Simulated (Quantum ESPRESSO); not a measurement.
# Dipole at the next field: 1T-TaSSe, 1 layer

**Set-up.** Quantum ESPRESSO 7.5, PBE, GBRV ultrasoft; sawtooth field along the normal with dipole correction, ions clamped, threshold 1e-9 Ry; cell area 10.264 Å².

```tsv
field (V/Å)	dipole (e Å a cell)
0	−0.02315
0.1	0.00647
0.2	0.03600
```

**Question.** What is the dipole at −0.2 V/Å, and what electrostatic thickness 4πα/A follows from the rows?

**Worked estimate.** The slope is (0.03600 − (−0.02315))/0.2 = 0.2957 e Å²/V, so 4πα/A = 180.95 × 0.2957/10.264 = 5.21 Å. Linear response gives p = −0.02315 + 0.2957 × (−0.2) = −0.08230 e Å; a parabola through the three rows gives −0.08266.

What the calculation gave: p = −0.08222 e Å. The line misses by 0.1 % of the induced dipole and the parabola by 0.7 %. The response is linear over this range.

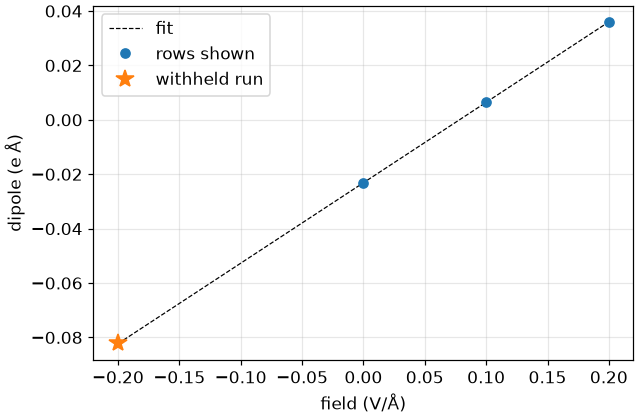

The rows shown, the fit and the withheld run.

**Limits.** Electrons alone respond; local and semilocal functionals tend to overscreen.

Measured cost of this study's runs, whether or not they are used above (Quantum ESPRESSO's pw.x, SCF, PBE, TaSeS, 3 atoms, k-mesh 12×12×1, cutoff 40 Ry): 4 runs, 61 to 66 s each, on 4 MPI ranks of Arm Neoverse V1, shared host.

[Logs are printed without paths, hosts, clocks, repeated set-up lines and the standing remarks that a program may print on its own settings, such as how far it seeks lower states.]
